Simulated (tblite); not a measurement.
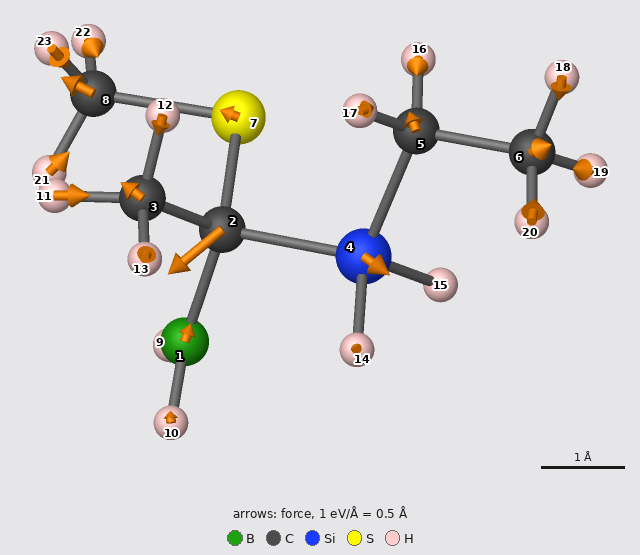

Starting geometry of C5H15BSSi with the computed forces as orange arrows. A ball-and-stick model, seen at a tilt.

All numbers below come from GFN2-xTB geometry optimisation, gas phase in tblite 0.8.0. 

### Is this structure relaxed? If not, where do the atoms go?

It isn't relaxed: the largest force vector, on C2, is 1.72 eV/Å. The final displacements have little in common with the starting forces (cosine between the two patterns 0.18). H21 moves most after the best rigid fit: 0.88 Å. Largest moves by element: H 0.88 Å, S 0.45 Å, C 0.26 Å, B 0.17 Å, Si 0.06 Å. Among the contacts that change: C2–Si4 1.884 → 1.948 Å, B1–C2 1.593 → 1.535 Å, C3–H11 1.122 → 1.090 Å, C2–C3 1.546 → 1.523 Å. Among the angles between lasting bonds that change: B1–C2–C3 110.8° → 118.6°, B1–C2–Si4 106.5° → 99.6°, Si4–C2–S7 106.9° → 102.4°. Among other motions, groups turn about B1–C2 by about 30°, C2–S7 by about 25°. The energy falls by 0.322 eV in 125 geometry steps. Cost: 1.2 s on 1 thread of Arm Neoverse V1, with other jobs on the host.
